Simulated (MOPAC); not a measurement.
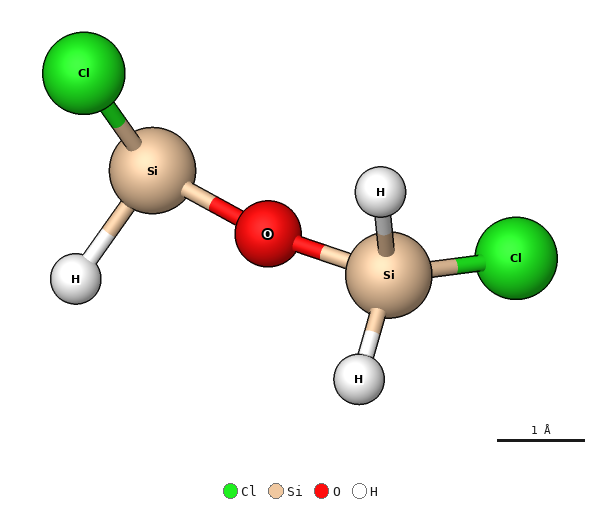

*The starting structure (ball-and-stick view, seen at a tilt).*

Bond lengths as drawn: Cl–Si 1.74 to 1.85 Å, H–Si 1.40 to 1.66 Å and O–Si 1.61 to 1.71 Å.

## Geometry relaxation of Si2H3Cl2O

The run: geometry relaxation of Si2H3Cl2O, multiplicity 2, SMILES Cl[SiH]O[SiH2]Cl. Method and program: AM1, unrestricted, in an applied electric field (MOPAC 23.2.5).

The run did not end well. The atoms were displaced at random from an optimised geometry.

**Input file (job.mop)**
```
AM1 UHF DFP CYCLES=4 FIELD=(0,0,-0.5) DOUBLET GNORM=0.1 ITRY=81 AUX(PRECISION=6) T=10M THREADS=1
AM1 optimise

Cl    0.000000  0    0.000000  0    0.000000  0   0   0   0
Si    1.853906  1    0.000000  0    0.000000  0   1   0   0
O     1.710727  1  107.336920  1    0.000000  0   2   1   0
Si    1.605996  1  141.002810  1  164.505790  1   3   1   2
Cl    1.743958  1  120.149010  1 -117.707200  1   4   3   1
H     1.565430  1  100.498300  1 -116.487580  1   2   3   1
H     1.400442  1  102.361210  1  -33.063930  1   4   3   6
H     1.657150  1   97.534880  1   97.213690  1   4   7   3
```

Run on 1 thread of Intel Xeon (Granite Rapids), 64 GiB of memory available, shared host.

Run as:
```bash
mopac job.mop
```

**What the program printed**
```
MOPAC v23.2.5
AM1 CALCULATION RESULTS

 *  AM1        - The AM1 Hamiltonian to be used
 *  DOUBLET    - SPIN STATE DEFINED AS A DOUBLET
 *  FIELD      - AN EXTERNAL ELECTRIC FIELD IS TO BE USED
 *  UHF        - UNRESTRICTED HARTREE-FOCK CALCULATION
 *  DFP        - USE DAVIDON FLETCHER POWELL OPTIMIZER
 *  THREADS=1  - MULTI-THREADING NOT USED
 *  CYCLES=    - DO A MAXIMUM OF 4 STEPS
 *  GNORM      - EXIT WHEN GRADIENT NORM DROPS BELOW 0.100
 *  ITRY=      - DO A MAXIMUM OF    81 ITERATIONS FOR SCF
 *  AUX        - OUTPUT AUXILIARY INFORMATION
AM1 UHF DFP CYCLES=4 FIELD=(0,0,-0.5) DOUBLET GNORM=0.1 ITRY=81 AUX(PRECISION=6) T=10M THREADS=1
 AM1 optimise

  ATOM    CHEMICAL      BOND LENGTH      BOND ANGLE     TWIST ANGLE
 NUMBER    SYMBOL       (ANGSTROMS)      (DEGREES)       (DEGREES)
   (I)                     NA:I           NB:NA:I       NC:NB:NA:I       NA    NB    NC
     1      Cl          0.00000000       0.0000000       0.0000000        0     0     0
     2      Si          1.85390600  *    0.0000000       0.0000000        1     0     0
     3       O          1.71072700  *  107.3369200  *    0.0000000        2     1     0
     4      Si          1.60599600  *  141.0028100  *  164.5057900  *     3     1     2
     5      Cl          1.74395800  *  120.1490100  * -117.7072000  *     4     3     1
     6       H          1.56543000  *  100.4983000  * -116.4875800  *     2     3     1
     7       H          1.40044200  *  102.3612100  *  -33.0639300  *     4     3     6
     8       H          1.65715000  *   97.5348800  *   97.2136900  *     4     7     3

          CARTESIAN COORDINATES

    NO.       ATOM           X           Y           Z

     1        Cl          0.0000      0.0000      0.0000
     2        Si          1.8539      0.0000      0.0000
     3         O          2.3637      1.6330      0.0000
     4        Si          2.8370      3.1437     -0.2700
     5        Cl          3.9594      3.4930     -1.5582
     6         H          2.4242     -0.4768      1.3777
     7         H          3.0144      3.6388      1.0280
     8         H          1.3122      3.7409     -0.5238

           Empirical Formula: H3 O Cl2 Si2  =     8 atoms

      MOLECULAR POINT GROUP   :   C1

 DOUBLET STATE CALCULATION

          UHF CALCULATION, NO. OF ALPHA ELECTRONS =   16
                           NO. OF BETA  ELECTRONS =   15

          Geometry optimization using BFGS

          THE ELECTRIC FIELD IS   0.00000   0.00000  -0.50000 VOLTS/ANGSTROM

 CYCLE:     1 TIME:   0.008 TIME LEFT: 10.00M  GRAD.:   105.502 HEAT: -141.5593
 CYCLE:     2 TIME:   0.000 TIME LEFT: 10.00M  GRAD.:    51.228 HEAT: -152.5929
 CYCLE:     3 TIME:   0.000 TIME LEFT: 10.00M  GRAD.:    37.702 HEAT: -155.3954
 CYCLE:     4 TIME:   0.000 TIME LEFT: 10.00M  GRAD.:    29.716 HEAT: -156.9221
                    THERE IS NOT ENOUGH TIME FOR ANOTHER CYCLE
                              NOW GOING TO FINAL

          - - - - - - - TIME UP - - - - - - -

           - THE CALCULATION IS BEING DUMPED TO DISK
             RESTART IT USING THE KEYWORD "RESTART"

          CURRENT VALUE OF HEAT OF FORMATION = -156.922141
 AM1 UHF DFP CYCLES=4 FIELD=(0,0,-0.5) DOUBLET GNORM=0.1 ITRY=81 AUX(PRECISION=6) T=10M THREADS=1
 AM1 optimise

 Cl     0.00000000 +0    0.0000000 +0    0.0000000 +0     0     0     0
 Si     2.07535134 +1    0.0000000 +0    0.0000000 +0     1     0     0
  O     1.69499647 +1  109.8203287 +1    0.0000000 +0     2     1     0
 Si     1.73504344 +1  140.9448673 +1  165.6364478 +1     3     1     2
 Cl     2.05601428 +1  104.0148043 +1 -116.8847618 +1     4     3     1
  H     1.44862902 +1  114.4680550 +1 -130.5221234 +1     2     3     1
  H     1.45824642 +1  113.1985576 +1  -33.3705563 +1     4     3     6
  H     1.43157112 +1  109.0394331 +1  120.7954042 +1     4     7     3

 *                    *
 * JOB ENDED NORMALLY *
 *                    *

 TOTAL JOB TIME:             0.01 SECONDS

 == MOPAC DONE ==
```

**Trajectory as extended XYZ (Å, eV, eV/Å), 4 frames, from step=0 to step=3**
```
8
Properties=species:S:1:pos:R:3 step=0 energy=-6.13859
Cl    0.0000    0.0000    0.0000
Si    1.9639    0.0000    0.0000
O     2.5260    1.6314    0.0000
Si    3.0684    3.2100   -0.2804
Cl    4.2576    3.3537   -1.6955
H     2.5044   -0.6312    1.1949
H     3.4621    3.7973    0.9859
H     1.7022    3.9060   -0.4877
8
Properties=species:S:1:pos:R:3 step=1 energy=-6.61706
Cl    0.0000    0.0000    0.0000
Si    2.0268    0.0000    0.0000
O     2.6147    1.6092    0.0000
Si    3.1847    3.2196   -0.2726
Cl    4.3786    3.1802   -1.8110
H     2.5448   -0.7421    1.1153
H     3.6505    3.8402    0.9716
H     1.9893    3.9597   -0.6008
8
Properties=species:S:1:pos:R:3 step=2 energy=-6.73858
Cl    0.0000    0.0000    0.0000
Si    2.0582    0.0000    0.0000
O     2.6354    1.6002    0.0000
Si    3.2365    3.2065   -0.2779
Cl    4.4975    3.2148   -1.8413
H     2.6280   -0.8203    1.0423
H     3.8997    3.7771    0.8949
H     2.0983    4.0258   -0.5351
8
Properties=species:S:1:pos:R:3 step=3 energy=-6.80479
Cl    0.0000    0.0000    0.0000
Si    2.0754    0.0000    0.0000
O     2.6501    1.5946    0.0000
Si    3.2585    3.1967   -0.2712
Cl    4.4975    2.9898   -1.8988
H     2.6779   -0.8549    1.0023
H     3.9855    3.7362    0.8720
H     2.1534    4.0563   -0.5698
```

**What the run reported**

| quantity | value |
| --- | --- |
| outcome | not converged |
| basis functions | 23 |
| peak memory | 0.12 GiB |

**What went wrong**

Some settings of this run were drawn to be unusual or wrong. The run did not converge. Its last values are not results.
